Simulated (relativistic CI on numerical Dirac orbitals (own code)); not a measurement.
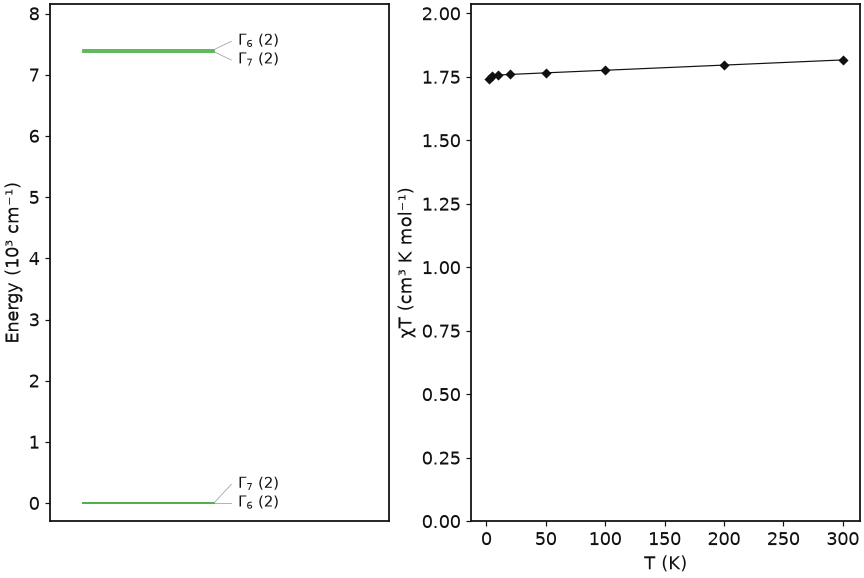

Cr³⁺ (3d³) in a field of D4h symmetry with 10Dq = 10,000, Ds = 3,000, Dt = −150 cm⁻¹. Labels give the double-group representation and, in brackets, the degeneracy; the lowest 4 of 60 levels are drawn. Method of calculation: relativistic configuration interaction, KLI exchange-only orbitals, Breit term, model QED, valence Slater integrals scaled by 0.7. One open-shell configuration in a parametric field without covalency; powder susceptibility by Van Vleck's formula.

### Describe the ground state and the magnetism.

The free ion's lowest level is ⁴F₃/₂. The ground level is Γ₆, a Kramers doublet, with total spin S = 1.50 (from expectation values); its principal g values, for an effective spin of 1/2, are 0.00, 0.00 and 5.80. The next level lies at 0.67 cm⁻¹ (Γ₇). The field lowers the ground state by 12,500 cm⁻¹ against the free ion. χT is 1.74 cm³ K mol⁻¹ at 2 K, 1.77 at 50 K and 1.82 at 300 K, an effective moment of 3.81 μB at room temperature.
